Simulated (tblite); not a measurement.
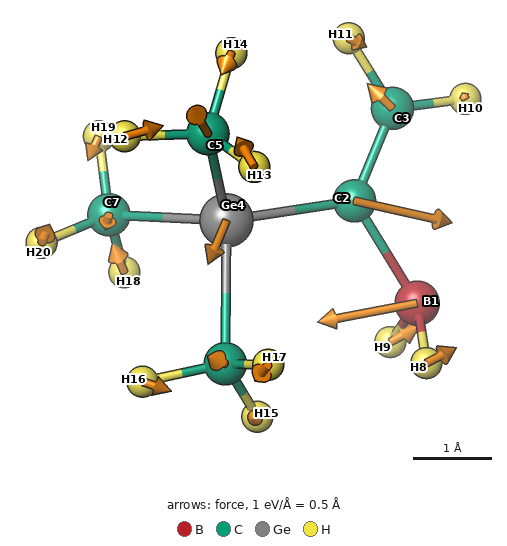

Starting geometry of C$_{5}$H$_{13}$BGe with the computed forces as orange arrows. A ball-and-stick model, seen at a tilt.

Computed with tblite 0.8.0, GFN2-xTB geometry optimisation, gas phase. 

Is this structure relaxed? If not, where do the atoms go?

It isn't relaxed: the largest force vector, on a C atom, is 2.86 eV/Å. The final displacements have little in common with the starting forces (cosine between the two patterns 0.30). Over 94 geometry steps the energy falls by 0.853 eV. The atom that moves furthest after the best rigid fit is an H atom (0.60 Å). By element the largest moves are H 0.60 Å, C 0.18 Å, Ge 0.14 Å, B 0.10 Å. Near-neighbour distances that change, for instance: C–Ge 1.907 → 2.017 Å, C–Ge 1.909 → 1.994 Å, B–C 1.597 → 1.523 Å, C–H 1.125 → 1.086 Å. Bond angles that change, for instance: B–C–C 119.8° → 133.1°, B–C–Ge 116.7° → 109.8°, C–B–H 113.5° → 120.0°. Among other motions, groups turn about C–Ge by about 20°, C–Ge by about 20°.

Time and hardware: the GFN2-xTB geometry optimisation behind this (20 atoms in its input) took 1.1 s on one thread of Arm Neoverse N1, with a peak memory of 0.18 GiB. The host was shared with other jobs, which can slow a run.
